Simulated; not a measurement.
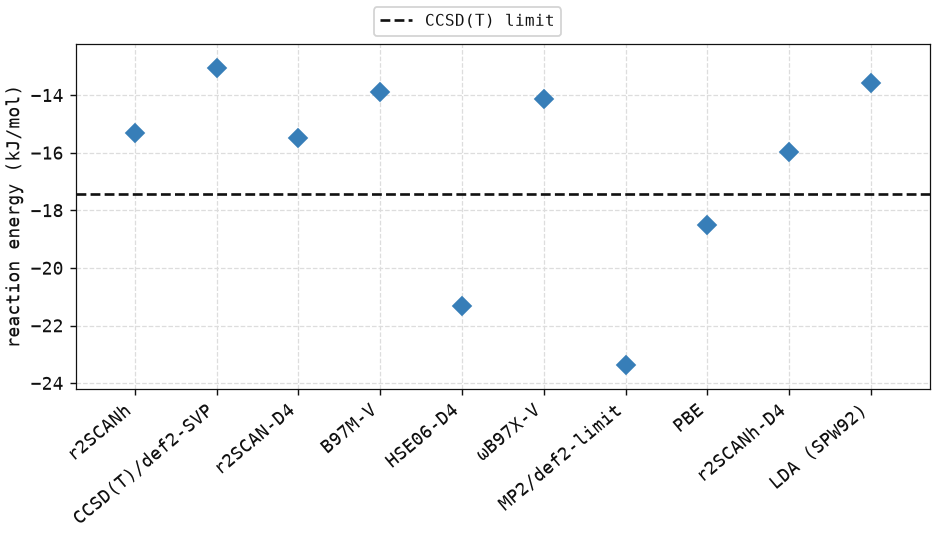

Electronic reaction energy of C₂H₉OPSi (C[Si](C)(O)P) + HCl (Cl) → C₂H₈ClPSi (C[Si](C)(P)Cl) + H₂O (O) (SMILES in brackets) at several levels (functionals in def2-TZVPP unless a basis is named), isolated molecules at PBE0-D4 triple-zeta geometries, minima by their frequencies, no zero-point or thermal terms. The line is frozen-core CCSD(T) at the basis limit (MP2 extrapolated from triple and quadruple zeta, plus CCSD(T) less MP2 in a smaller set). No dispersion term is added to r2SCANh and PBE. The distance of CCSD(T)/def2-SVP to the limit includes basis error. The limit lies 6.0 kJ/mol from CCSD(T)/def2-TZVPP, so the line itself is uncertain by a part of that.

**What range do the values span, the line included?**

From −23.4 kJ/mol (MP2/def2-limit) to −13.0 kJ/mol (CCSD(T)/def2-SVP).

**What do zero-point energy and temperature add?**

Zero-point change 7.0 kJ/mol; at 298.15 K and 1 bar the CCSD(T) limit plus thermal terms gives an enthalpy of reaction of −10.2 and a free energy of −10.4 kJ/mol (harmonic PBE0-D4 modes, ideal gas).
